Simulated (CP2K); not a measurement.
# ZnSiHClF2 (SMILES F[SiH](F)[Zn][Cl]): MNDO

What is the energy difference between two shapes of ZnSiHClF2 at MNDO? 

The results are computed with CP2K 2026.2.

6 further runs of the same task are left out: 1 that didn't finish, 5 set aside as unsound or not needed.

## (1) Starting point

The species is ZnSiHClF2 (6 atoms), meant as a singlet with charge 0. As SMILES, `F[SiH](F)[Zn][Cl]`. The shape comes from GFN2-xTB, which is rough for such elements, and wasn't checked as a minimum.

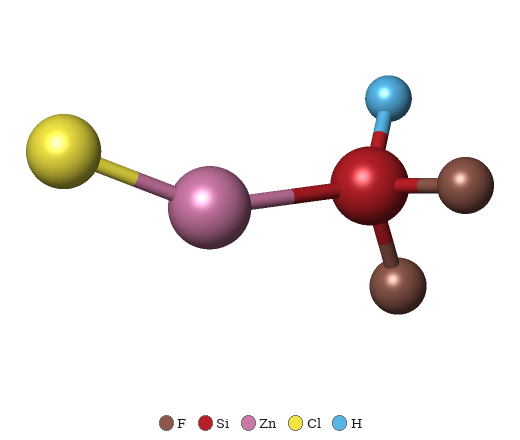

The structure, seen from a chosen angle (fluorine brown, silicon red, zinc pink, chlorine yellow, hydrogen blue).

## (2) Energy and forces at MNDO

The input, molecule.inp:

```
&FORCE_EVAL
 METHOD QS
 &DFT
  &QS
   METHOD MNDO
   EPS_DEFAULT 1.0E-10
   &SE
    &COULOMB
     CUTOFF [angstrom] 50
     RC_RANGE [angstrom] 0
    &END
    &EXCHANGE
     CUTOFF [angstrom] 50
     RC_RANGE [angstrom] 0
    &END
   &END
  &END
  &POISSON
   PERIODIC NONE
   POISSON_SOLVER ANALYTIC
  &END
  # SCF settings
  &SCF
   SCF_GUESS ATOMIC
   EPS_SCF 1.0E-07
   MAX_SCF 150
   &DIAGONALIZATION
    ALGORITHM STANDARD
   &END
   &MIXING
    METHOD DIRECT_P_MIXING
    ALPHA 0.4
   &END
  &END
  # extra output
  &PRINT
   &MOMENTS
    PERIODIC F
    REFERENCE COM
    MAX_MOMENT 1
   &END
   &MO ON
    ENERGIES T
    OCCUPATION_NUMBERS T
    NDIGITS 6
    &EACH
     QS_SCF 0
    &END
    ADD_LAST NUMERIC
   &END
   &HIRSHFELD OFF
   &END
  &END
 &END
 # atoms, cell and kinds
 &SUBSYS
  &CELL
   ABC 14.8 15.9 16.8
   PERIODIC NONE
  &END
  &COORD
   SCALED T
   F    0.49057939   0.37633616   0.56263274
   Si   0.49826655   0.47673491   0.56166190
   F    0.44881318   0.49844560   0.64390476
   Zn   0.41778345   0.53681038   0.45194167
   Cl   0.40690236   0.62366384   0.35609524
   H    0.59309764   0.49415000   0.57621012
  &END
 &END
 &PRINT
  &FORCES ON
  &END
 &END
&END

&GLOBAL
 PROJECT molecule
 RUN_TYPE ENERGY_FORCE
 PRINT_LEVEL MEDIUM
&END
```

On the command line:

```sh
OMP_NUM_THREADS=1 cp2k.psmp -i molecule.inp > molecule.out 2>&1
```

Output:

```text
CP2K| version string:                                       CP2K version 2026.2
[...]
 GLOBAL| Method name                                                        CP2K
[...]
 GLOBAL| Run type                                                   ENERGY_FORCE
[...]
                             - Atoms:                                          6
[...]
                             - Spherical basis functions:                     21
[...]
 Number of electrons:                                                         28
[...]
     1 P_Mix/Diag. 0.40E+00    0.0     0.78385047       -49.6706591504 -4.97E+01
[...]
    27 DIIS/Diag.  0.61E-07    0.0     0.00000004       -53.2794326130 -8.53E-14
  *** SCF run converged in    27 steps ***
  Core-core repulsion energy [eV]:                           1427.97706844429922
  Core Hamiltonian energy [eV]:                             -2482.50277608849728
  Two-electron integral energy [eV]:                         -790.56276969684552
  Electronic energy [eV]:                                   -2877.78416093692022
  Total energy [eV]:                                        -1449.80709249262077
  Atomic reference energy [eV]:                              1442.31703029889263
  Heat of formation [kcal/mol]:                              -172.72495116733054
[...]
 SE_DIPOLE| Moment [Debye]          0.10796943       0.75819592      -0.09855732
 SE_DIPOLE| Derivative [a.u.]       0.00000000       0.00000000       0.00000000
 ENERGY| Total FORCE_EVAL ( QS ) energy [hartree]            -53.279432613027708
 FORCES| Atomic forces [hartree/bohr]
 FORCES|   Atom     x               y               z               |f|
 FORCES|      1  8.09007496E-04 -2.55206934E-04  7.64059820E-04   1.14167032E-03
 FORCES|      2  1.30179804E-02 -7.86061960E-03  1.73863656E-02   2.30985467E-02
 FORCES|      3  1.03169368E-03 -6.74083338E-04  4.60364696E-04   1.31556674E-03
 FORCES|      4  8.71332348E-03  2.36267225E-03  6.16237206E-04   9.04897643E-03
 FORCES|      5 -3.58638011E-03  4.80948446E-03 -7.62833617E-03   9.70488412E-03
 FORCES|      6 -1.99856249E-02  1.61775316E-03 -1.15986911E-02   2.31640230E-02
 FORCES| Sum    -1.66533454E-16  1.66533454E-16  5.27355937E-16
 FORCES| Total atomic force                                       5.77556115E-16
[...]
```

Wall time 0.26 s (1 thread of Arm Neoverse V2, shared host).

## (3) The distorted shape at the same level

The input, gas.inp:

```
&GLOBAL
   PROJECT gas
   RUN_TYPE ENERGY_FORCE
   PRINT_LEVEL MEDIUM
&END

&FORCE_EVAL
   METHOD QS
   &DFT
      # Quickstep
      &QS
         METHOD MNDO
         EPS_DEFAULT 1.0E-10
         &SE
            &COULOMB
               CUTOFF [angstrom] 50
               RC_RANGE [angstrom] 0
            &END
            &EXCHANGE
               CUTOFF [angstrom] 50
               RC_RANGE [angstrom] 0
            &END
         &END
      &END
      # no periodic images
      &POISSON
         PERIODIC NONE
         POISSON_SOLVER ANALYTIC
      &END
      &SCF
         SCF_GUESS ATOMIC
         EPS_SCF 1.0E-07
         MAX_SCF 150
         &DIAGONALIZATION
            ALGORITHM STANDARD
         &END
         &MIXING
            METHOD DIRECT_P_MIXING
            ALPHA 0.4
         &END
      &END
      # extra output
      &PRINT
         &MOMENTS
            PERIODIC F
            REFERENCE COM
            MAX_MOMENT 1
         &END
         &MO ON
            ENERGIES T
            OCCUPATION_NUMBERS T
            NDIGITS 6
            &EACH
               QS_SCF 0
            &END
            ADD_LAST NUMERIC
         &END
         &HIRSHFELD OFF
         &END
      &END
   &END
   # structure
   &SUBSYS
      # vacuum box
      &CELL
         ABC 14.8 16.1 16.8
         PERIODIC NONE
      &END
      &COORD
         SCALED T
         F    0.49380696   0.37352640   0.55639164
         Si   0.49684601   0.48446925   0.54953949
         F    0.45490439   0.48951646   0.64221818
         Zn   0.42488777   0.52467944   0.44441658
         Cl   0.40412595   0.62647360   0.35778182
         H    0.59587405   0.48491230   0.57277199
      &END
   &END
   &PRINT
      &FORCES ON
      &END
   &END
&END
```

On the command line:

```sh
OMP_NUM_THREADS=1 cp2k.psmp gas.inp > gas.out
```

Output:

```text
CP2K| version string:                                       CP2K version 2026.2
[...]
 GLOBAL| Method name                                                        CP2K
[...]
 GLOBAL| Run type                                                   ENERGY_FORCE
[...]
                             - Atoms:                                          6
[...]
                             - Spherical basis functions:                     21
[...]
 Number of electrons:                                                         28
[...]
     1 P_Mix/Diag. 0.40E+00    0.0     0.80560638       -49.8128812845 -4.98E+01
[...]
    27 DIIS/Diag.  0.48E-07    0.0     0.00000004       -53.2252852613 -6.39E-14
  *** SCF run converged in    27 steps ***
  Core-core repulsion energy [eV]:                           1407.85029249378044
  Core Hamiltonian energy [eV]:                             -2480.49797342642796
  Two-electron integral energy [eV]:                         -751.37197437725922
  Electronic energy [eV]:                                   -2856.18396061505746
  Total energy [eV]:                                        -1448.33366812127701
  Atomic reference energy [eV]:                              1442.31703029889263
  Heat of formation [kcal/mol]:                              -138.74697528320425
[...]
 SE_DIPOLE| Moment [Debye]          0.60439535      -0.61642313       2.10547422
 SE_DIPOLE| Derivative [a.u.]       0.00000000       0.00000000       0.00000000
 ENERGY| Total FORCE_EVAL ( QS ) energy [hartree]            -53.225285261349043
 FORCES| Atomic forces [hartree/bohr]
 FORCES|   Atom     x               y               z               |f|
 FORCES|      1 -1.81612794E-03  8.50429211E-02 -1.69946271E-02   8.67433807E-02
 FORCES|      2  3.35343497E-02 -1.36838293E-01  1.24355641E-01   1.87919122E-01
 FORCES|      3  1.22344083E-02  1.31156979E-02 -5.31672278E-02   5.61111075E-02
 FORCES|      4 -1.30625566E-02  3.49773134E-02 -3.94829632E-02   5.43410270E-02
 FORCES|      5 -6.60554041E-06 -1.38613225E-02  8.59056776E-03   1.63074878E-02
 FORCES|      6 -3.08834679E-02  1.75636832E-02 -2.33013903E-02   4.24879554E-02
 FORCES| Sum     1.66533454E-16  2.49800181E-16 -1.97758476E-16
 FORCES| Total atomic force                                       3.59502345E-16
[...]
```

Wall time 0.24 s (1 thread of Arm Neoverse V2, shared host).

## (4) What came out

Level: MNDO.

```
                                                  quantity            value
                                 first shape: total energy     -53.27943 Eh
                                first shape: dipole moment           0.77 D
                                  first shape: HOMO energy        -10.65 eV
    first shape: heat of formation at this unrelaxed shape  -172.7 kcal/mol
                     first shape: largest force on an atom       1.191 eV/Å
                             distorted shape: total energy     -53.22529 Eh
                            distorted shape: dipole moment           2.28 D
                              distorted shape: HOMO energy        -11.28 eV
distorted shape: heat of formation at this unrelaxed shape  -138.7 kcal/mol
                 distorted shape: largest force on an atom       9.663 eV/Å
                    energy change with the atoms displaced         1.473 eV
```

What this shows: With the atoms displaced the energy rises by 1.47 eV (142 kJ/mol). The first shape isn't relaxed at this level, so the change isn't measured from a minimum. The largest force (first shape) is 1.19 eV/Å: the shape isn't a stationary point for this species at this level.
